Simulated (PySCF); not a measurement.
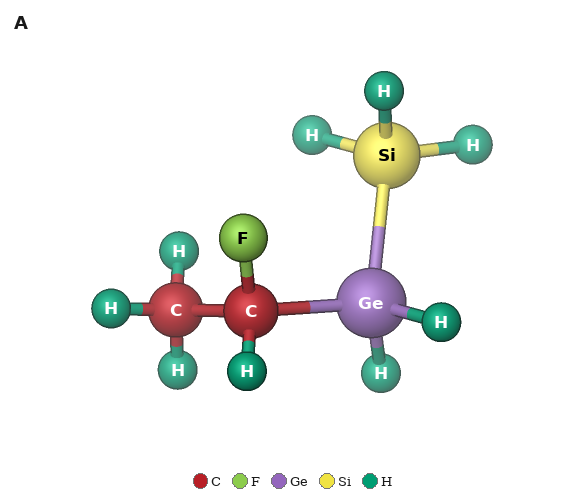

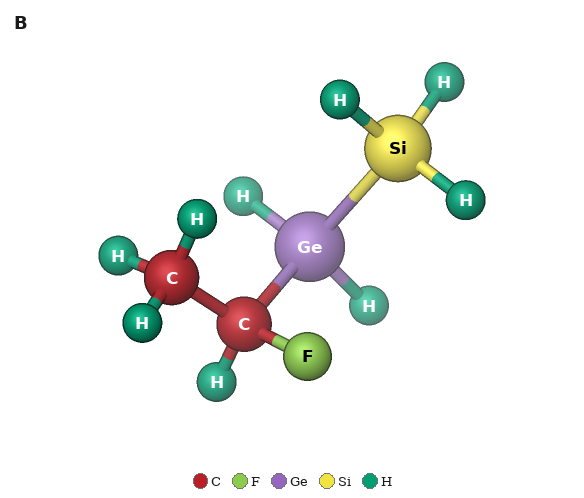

Atoms fade into the background with distance from the viewer. The computed structure is the end point of a PBE0-D3(BJ)/def2-SVP optimisation. No frequency run is at hand to confirm it as a minimum.

Q: Are A and B the same structure? If not, how do they differ?

A: Yes. They are the same structure, C2H9FGeSi (C[C@H](F)[GeH2][SiH3]), seen from two directions: a rotation takes one into the other. The geometry is chiral (C1), so its mirror image would differ.

The PBE0-D3(BJ)/def2-SVP geometry optimisation behind this (14 atoms in its input) took 2.2 min (wall time) on one thread of Arm Neoverse V2, with a peak memory of 0.54 GiB. The host was shared, so the time is rough.
